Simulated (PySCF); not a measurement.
# CH₇F₂Ge₂N: electronic excitations at several levels of theory, part 2 of 2

PySCF 2.14.0. Atoms count from 0. Earlier steps stand in the parts before.

### Step 5. Excited states and response: LC-wPBE/def2-SVPD

Job settings and geometry (Å):

```
{"job": {"kind": "uv", "xc": "LC-wPBE", "basis": "def2-SVPD", "ip": true}, "charge": 0, "multiplicity": 1}
F      1.998741     1.578955     0.123998
C      1.714487     0.445935     0.813895
F      0.758912     0.751440     1.738250
Ge     0.943480    -0.911077    -0.428315
N     -0.634821    -0.270941    -1.079975
Ge    -2.065941     0.259899    -0.047548
H      2.624733     0.142144     1.362957
H      1.908589    -1.136923    -1.604096
H      0.693318    -2.195120     0.382617
H     -0.555034     0.198074    -1.977598
H     -1.974340     1.736692     0.388695
H     -2.065830    -0.657955     1.184904
H     -3.350984     0.060374    -0.875816
```

With the program's defaults for keys left out, this is: TDDFT LC-wPBE/def2-SVPD, vertical, gas phase, core orbitals frozen in the response.

What it wrote:

```text
coarse grid: 53040 points
cycle   1  E = -4449.1771440966  dE = -8.050e-01  |g| = 9.611e-01  |ddm| = 4.197e+00
cycle   2  E = -4449.1820195185  dE = -4.875e-03  |g| = 1.019e+00  |ddm| = 1.722e+00
cycle   3  E = -4449.3318300776  dE = -1.498e-01  |g| = 6.661e-02  |ddm| = 7.978e-01
cycle   4  E = -4449.3327219881  dE = -8.919e-04  |g| = 3.636e-02  |ddm| = 1.454e-01
cycle   5  E = -4449.3329491148  dE = -2.271e-04  |g| = 7.048e-03  |ddm| = 5.864e-02
cycle   6  E = -4449.3329614513  dE = -1.234e-05  |g| = 1.882e-03  |ddm| = 2.232e-02
cycle   7  E = -4449.3329625141  dE = -1.063e-06  |g| = 5.856e-04  |ddm| = 5.430e-03
final grid: 109088 points
cycle   8  E = -4449.3327494336  dE = -8.418e-07  |g| = 4.713e-04  |ddm| = 3.432e-03
cycle   9  E = -4449.3327494843  dE = -5.069e-08  |g| = 3.920e-04  |ddm| = 1.055e-03
cycle  10  E = -4449.3327494881  dE = -3.845e-09  |g| = 6.319e-05  |ddm| = 3.622e-04
cycle  11  E = -4449.3327494863  dE =  1.762e-09  |g| = 3.078e-05  |ddm| = 1.852e-04
cycle  12  E = -4449.3327494868  dE = -4.329e-10  |g| = 6.089e-06  |ddm| = 1.573e-04
converged SCF energy = -4449.3327494868

Static polarisability (au): isotropic 80.516, principal 73.084 77.864 90.598

Singlet excitations
state   eV       nm        f      main configurations
  1   6.3971    193.8   0.01252   H->L 0.68, H->L+1 0.21
  2   7.4904    165.5   0.02460   H->L+1 0.49, H->L 0.18
  3   7.8155    158.6   0.02285   H->L+4 0.58, H->L+1 0.09
  4   7.9745    155.5   0.01306   H->L+2 0.35, H->L+4 0.12, H-1->L+1 0.10
  5   7.9941    155.1   0.02298   H->L+5 0.42, H->L+2 0.24, H-1->L 0.16
  6   8.1284    152.5   0.06901   H->L+3 0.68
  7   8.5290    145.4   0.02324   H->L+8 0.20, H->L+7 0.17, H->L+6 0.11
  8   8.5727    144.6   0.00599   H->L+7 0.42, H-1->L 0.10, H->L+2 0.10
  9   8.6934    142.6   0.01988   H->L+6 0.32, H-1->L+4 0.11, H->L+8 0.11
 10   8.8038    140.8   0.01006   H-2->L 0.40, H-2->L+1 0.17

Triplet excitations (Tamm-Dancoff, eV): 5.8995 7.1362 7.3404 7.4731
Vertical ionisation energy (delta-SCF) = 9.3543 eV
```

Run time: 2 min. Hardware: 1 thread, shared host.

This run: HOMO -9.88 eV, LUMO 1.77 eV; lowest singlet 6.40 eV.

### Step 6. TDDFT and polarisability: PBE0/6-31G*

Settings changed since step 5:

```diff
@@ -1,2 +1,2 @@
-{"job": {"kind": "uv", "xc": "LC-wPBE", "basis": "def2-SVPD", "ip": true}, "charge": 0, "multiplicity": 1}
+{"job": {"kind": "uv", "xc": "PBE0", "basis": "6-31G*"}, "charge": 0, "multiplicity": 1}
 F      1.998741     1.578955     0.123998
```

With the program's defaults for keys left out, this is: TDDFT PBE0/6-31G*, vertical, gas phase, core orbitals frozen in the response.

What it wrote:

```text
coarse grid: 53040 points
cycle   1  E = -4449.2122373061  dE = -7.120e-01  |g| = 8.925e-01  |ddm| = 3.391e+00
cycle   2  E = -4449.0361987314  dE =  1.760e-01  |g| = 1.324e+00  |ddm| = 1.424e+00
cycle   3  E = -4449.3325003157  dE = -2.963e-01  |g| = 1.344e-01  |ddm| = 9.613e-01
cycle   4  E = -4449.3358917585  dE = -3.391e-03  |g| = 3.940e-02  |ddm| = 1.336e-01
cycle   5  E = -4449.3361549642  dE = -2.632e-04  |g| = 1.430e-02  |ddm| = 3.690e-02
cycle   6  E = -4449.3361914170  dE = -3.645e-05  |g| = 2.925e-03  |ddm| = 1.109e-02
cycle   7  E = -4449.3361928957  dE = -1.479e-06  |g| = 3.138e-04  |ddm| = 2.353e-03
final grid: 109088 points
cycle   8  E = -4449.3361531868  dE = -4.692e-08  |g| = 2.867e-04  |ddm| = 1.241e-03
cycle   9  E = -4449.3361531874  dE = -5.275e-10  |g| = 3.327e-04  |ddm| = 6.250e-04
cycle  10  E = -4449.3361532053  dE = -1.790e-08  |g| = 4.220e-05  |ddm| = 2.814e-04
cycle  11  E = -4449.3361532056  dE = -3.529e-10  |g| = 9.553e-06  |ddm| = 3.984e-05
converged SCF energy = -4449.3361532056

Static polarisability (au): isotropic 68.380, principal 60.128 64.437 80.575

Singlet excitations
state   eV       nm        f      main configurations
  1   5.6388    219.9   0.01432   H->L 0.99
  2   7.1657    173.0   0.00859   H->L+1 0.51, H->L+2 0.34, H-1->L 0.12
  3   7.3122    169.6   0.02285   H->L+2 0.50, H->L+1 0.33, H->L+3 0.10
  4   7.4771    165.8   0.00165   H-1->L 0.81
  5   7.6193    162.7   0.06144   H->L+3 0.82
  6   7.7692    159.6   0.01721   H->L+4 0.86
  7   8.0544    153.9   0.02312   H->L+5 0.86
  8   8.2551    150.2   0.08700   H-2->L 0.95
  9   8.4687    146.4   0.01434   H->L+6 0.59, H->L+7 0.11, H->L+9 0.09
 10   8.5483    145.0   0.01890   H-3->L 0.87

Triplet excitations (Tamm-Dancoff, eV): 5.1686 6.7318 6.8603 7.1812
```

It took 25 s on 1 thread, shared host.

In short: HOMO -6.83 eV, LUMO 0.25 eV; lowest singlet 5.64 eV.

### Step 7. TDDFT and polarisability: PBE0/def2-SVP

Settings changed since step 6:

```diff
@@ -1,2 +1,2 @@
-{"job": {"kind": "uv", "xc": "PBE0", "basis": "6-31G*"}, "charge": 0, "multiplicity": 1}
+{"job": {"kind": "uv", "xc": "PBE0", "basis": "def2-SVP"}, "charge": 0, "multiplicity": 1}
 F      1.998741     1.578955     0.123998
```

Level: TDDFT PBE0/def2-SVP, vertical, gas phase, core orbitals frozen in the response.

What it wrote:

```text
coarse grid: 53040 points
cycle   1  E = -4449.0565034724  dE = -7.679e-01  |g| = 8.794e-01  |ddm| = 3.587e+00
cycle   2  E = -4448.8877516797  dE =  1.688e-01  |g| = 1.291e+00  |ddm| = 1.513e+00
cycle   3  E = -4449.1752667540  dE = -2.875e-01  |g| = 1.355e-01  |ddm| = 1.022e+00
cycle   4  E = -4449.1787636765  dE = -3.497e-03  |g| = 4.224e-02  |ddm| = 1.494e-01
cycle   5  E = -4449.1790727334  dE = -3.091e-04  |g| = 1.422e-02  |ddm| = 4.234e-02
cycle   6  E = -4449.1791077221  dE = -3.499e-05  |g| = 3.105e-03  |ddm| = 1.180e-02
cycle   7  E = -4449.1791093153  dE = -1.593e-06  |g| = 2.968e-04  |ddm| = 2.565e-03
final grid: 109088 points
cycle   8  E = -4449.1790778917  dE = -5.730e-08  |g| = 2.604e-04  |ddm| = 1.492e-03
cycle   9  E = -4449.1790778900  dE =  1.764e-09  |g| = 3.111e-04  |ddm| = 5.753e-04
cycle  10  E = -4449.1790779082  dE = -1.826e-08  |g| = 5.490e-05  |ddm| = 2.822e-04
cycle  11  E = -4449.1790779089  dE = -6.557e-10  |g| = 1.307e-05  |ddm| = 5.870e-05
converged SCF energy = -4449.1790779089

Static polarisability (au): isotropic 71.572, principal 64.078 67.245 83.395

Singlet excitations
state   eV       nm        f      main configurations
  1   5.8753    211.0   0.00892   H->L 0.99
  2   7.1001    174.6   0.00694   H->L+1 0.89, H->L+2 0.08
  3   7.4498    166.4   0.07609   H->L+2 0.83
  4   7.4962    165.4   0.02129   H->L+3 0.71, H-1->L 0.21
  5   7.7192    160.6   0.00051   H-1->L 0.67, H->L+3 0.20
  6   7.8186    158.6   0.01134   H->L+4 0.55, H->L+5 0.33
  7   8.0788    153.5   0.12330   H->L+5 0.46, H->L+4 0.33
  8   8.3585    148.3   0.06081   H-2->L 0.95
  9   8.3882    147.8   0.00502   H->L+6 0.51, H->L+7 0.28, H->L+5 0.09
 10   8.5849    144.4   0.02356   H->L+9 0.56, H-1->L+1 0.16

Triplet excitations (Tamm-Dancoff, eV): 5.3924 6.7494 6.9972 7.0863
```

It took 31 s on 1 thread, shared host.

Key values: HOMO -7.00 eV, LUMO 0.32 eV; lowest singlet 5.88 eV.

### Step 8. TDDFT and polarisability: PBE0/def2-TZVP

Settings changed since step 7:

```diff
@@ -1,2 +1,2 @@
-{"job": {"kind": "uv", "xc": "PBE0", "basis": "def2-SVP"}, "charge": 0, "multiplicity": 1}
+{"job": {"kind": "uv", "xc": "PBE0", "basis": "def2-TZVP"}, "charge": 0, "multiplicity": 1}
 F      1.998741     1.578955     0.123998
```

Method: TDDFT PBE0/def2-TZVP, vertical, gas phase, core orbitals frozen in the response.

What it wrote:

```text
coarse grid: 53040 points
cycle   1  E = -4449.9070538957  dE = -7.003e-01  |g| = 1.149e+00  |ddm| = 2.749e+00
cycle   2  E = -4449.7009378255  dE =  2.061e-01  |g| = 1.623e+00  |ddm| = 1.290e+00
cycle   3  E = -4450.0488197926  dE = -3.479e-01  |g| = 2.018e-01  |ddm| = 8.950e-01
cycle   4  E = -4450.0558377849  dE = -7.018e-03  |g| = 4.465e-02  |ddm| = 1.454e-01
cycle   5  E = -4450.0561355731  dE = -2.978e-04  |g| = 1.777e-02  |ddm| = 3.694e-02
cycle   6  E = -4450.0561880167  dE = -5.244e-05  |g| = 4.187e-03  |ddm| = 1.123e-02
cycle   7  E = -4450.0561908745  dE = -2.858e-06  |g| = 4.951e-04  |ddm| = 2.796e-03
final grid: 109088 points
cycle   8  E = -4450.0561990584  dE = -1.327e-07  |g| = 4.494e-04  |ddm| = 2.826e-03
cycle   9  E = -4450.0561990582  dE =  2.092e-10  |g| = 5.202e-04  |ddm| = 7.209e-04
cycle  10  E = -4450.0561991027  dE = -4.460e-08  |g| = 8.770e-05  |ddm| = 3.329e-04
cycle  11  E = -4450.0561991040  dE = -1.301e-09  |g| = 2.043e-05  |ddm| = 6.788e-05
cycle  12  E = -4450.0561991041  dE = -8.640e-11  |g| = 5.693e-06  |ddm| = 1.683e-05
converged SCF energy = -4450.0561991041

Static polarisability (au): isotropic 79.735, principal 71.382 76.129 91.693

Singlet excitations
state   eV       nm        f      main configurations
  1   5.6889    217.9   0.01029   H->L 0.99
  2   6.8332    181.4   0.01620   H->L+1 0.94
  3   7.2463    171.1   0.04524   H->L+2 0.85
  4   7.3220    169.3   0.01334   H->L+3 0.44, H-1->L 0.39, H->L+5 0.10
  5   7.4883    165.6   0.01967   H->L+4 0.77, H->L+5 0.16
  6   7.5029    165.2   0.01487   H-1->L 0.48, H->L+3 0.40
  7   7.7328    160.3   0.08137   H->L+5 0.63, H->L+4 0.09
  8   7.9032    156.9   0.01341   H->L+6 0.81
  9   8.0849    153.4   0.05797   H-2->L 0.91
 10   8.0974    153.1   0.00751   H->L+9 0.60, H->L+7 0.15

Triplet excitations (Tamm-Dancoff, eV): 5.2412 6.5374 6.8556 6.8734
```

It took 72 s on 1 thread, shared host.

Key values: HOMO -7.12 eV, LUMO -0.02 eV; lowest singlet 5.69 eV.

### Step 9. Run by run: electronic excitations

Excitations and ground-state properties, with basis size and wall time:

```csv
run,lowest singlet (eV),brightest (eV),f,gap (eV),α (Å³),μ (D),functions,time
CAM-B3LYP/def2-SVPD,5.87,7.49,0.047,9.20,12.23,1.56,218,1.9 min
wB97X-D/def2-SVPD,6.00,7.66,0.058,10.57,12.18,1.51,218,1.8 min
LC-wPBE/def2-SVPD,6.40,8.13,0.069,11.65,11.93,1.54,218,2 min
PBE0/6-31G*,5.64,8.26,0.087,7.07,10.13,1.23,134,25 s
PBE0/def2-SVP,5.88,8.08,0.123,7.32,10.61,1.40,155,31 s
PBE0/def2-TZVP,5.69,7.73,0.081,7.10,11.82,1.40,262,72 s
```

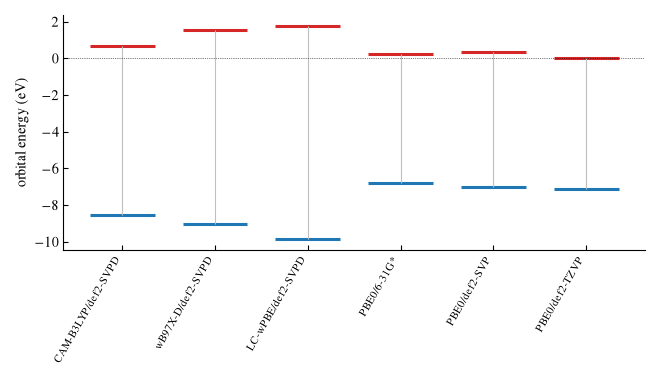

HOMO (blue) and LUMO (red) run by run.

### Step 10. Outcome

The summary covers parts 1 to 2.

| quantity | value |
| --- | --- |
| point group | C1 |
| rotational constants (main isotopes) | 2.11, 0.85, 0.69 GHz |
| lowest singlet (CAM-B3LYP/def2-SVPD) | 5.87 eV (211 nm), f = 0.010 |
| brightest single state of those computed | state 6, 7.49 eV, f = 0.047 |
| lowest triplet | 5.45 eV |
| vertical ionisation energy (ΔSCF) | 9.20 eV |
| range of the lowest singlet | 5.64 to 6.40 eV |

In words: Single values in the summary come from the first run of each kind that ended normally (CAM-B3LYP/def2-SVPD), which need not be the best level. Over 12 steps the energy fell by 0.141 eV; of the close pairs, Ge5–H11 changed most, 1.489 to 1.537 Å. The first singlet state (HOMO→LUMO 0.92) lies at 5.87 eV and is weak; of the 10 states computed, the strongest absorption comes from state 6 at 7.49 eV. The lowest triplet lies 0.42 eV below the lowest singlet (triplets in Tamm-Dancoff, singlets in full TDDFT). The orbital energy would give 8.56 eV for ionisation, ΔSCF gives 9.20 eV. The lowest singlet runs from 5.64 eV (PBE0/6-31G*) to 6.40 eV (LC-wPBE/def2-SVPD), while the orbital gap spans 7.07 to 11.65 eV. The lowest state need not be the same one in every run.
